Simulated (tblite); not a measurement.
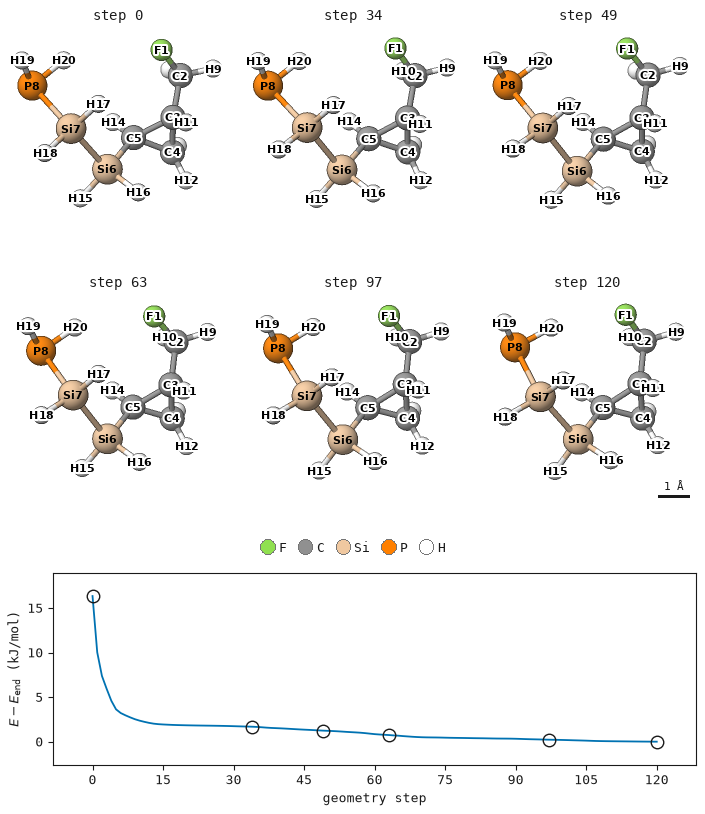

Frames of a relaxation of C4H12FPSi2, marked on the history of the run. The picture is a ball-and-stick view, seen at a tilt.

The calculation used GFN2-xTB geometry optimisation, gas phase in tblite 0.8.0. 

Q: Describe the path.

A: Over 120 geometry steps the energy falls by 16.3 kJ/mol. The atom that moves furthest after the best rigid fit is an H atom (0.60 Å). By element the largest moves are H 0.60 Å, P 0.48 Å, C 0.21 Å, F 0.21 Å, Si 0.13 Å. Some distances before and after: H–P 1.420 → 1.381 Å, C–F 1.355 → 1.381 Å, C–C 1.517 → 1.495 Å, H–Si 1.493 → 1.471 Å. Among the angles between lasting bonds that change: Si–Si–H 110.5° → 115.1°, P–Si–H 106.8° → 111.3°, C–C–H 118.8° → 114.5°. From step 0 to 34: an H atom moves most (0.12 Å), energy −14.7 kJ/mol. From step 34 to 49: an H atom moves most (0.20 Å), energy −0.44 kJ/mol. From step 49 to 63: an H atom moves most (0.16 Å), energy −0.49 kJ/mol. From step 63 to 97: H atoms move most (0.16 Å), energy −0.52 kJ/mol. From step 97 to 120: an H atom moves most (0.18 Å), energy −0.22 kJ/mol.

| step | E − E(0), kJ/mol |
| --- | --- |
| 0 | 0.00 |
| 1 | -6.32 |
| 2 | -8.96 |
| 3 | -10.41 |
| 4 | -11.76 |
| 5 | -12.72 |
| 6 | -13.13 |
| 7 | -13.39 |
| 8 | -13.62 |
| 9 | -13.82 |
| 10 | -13.98 |
| 16 | -14.44 |
| 22 | -14.53 |
| 27 | -14.57 |
| 33 | -14.65 |
| 39 | -14.83 |
| 45 | -15.00 |
| 51 | -15.15 |
| 56 | -15.31 |
| 62 | -15.57 |
| 68 | -15.79 |
| 74 | -15.88 |
| 79 | -15.93 |
| 85 | -15.99 |
| 91 | -16.03 |
| 97 | -16.12 |
| 103 | -16.20 |
| 108 | -16.28 |
| 114 | -16.32 |
| 120 | -16.35 |

Cost: the GFN2-xTB geometry optimisation behind this (20 atoms in its input) needed 2.1 s (wall time) on one thread of Intel Xeon Platinum 8375C, with a peak memory of 0.18 GiB. The host was shared with other jobs.
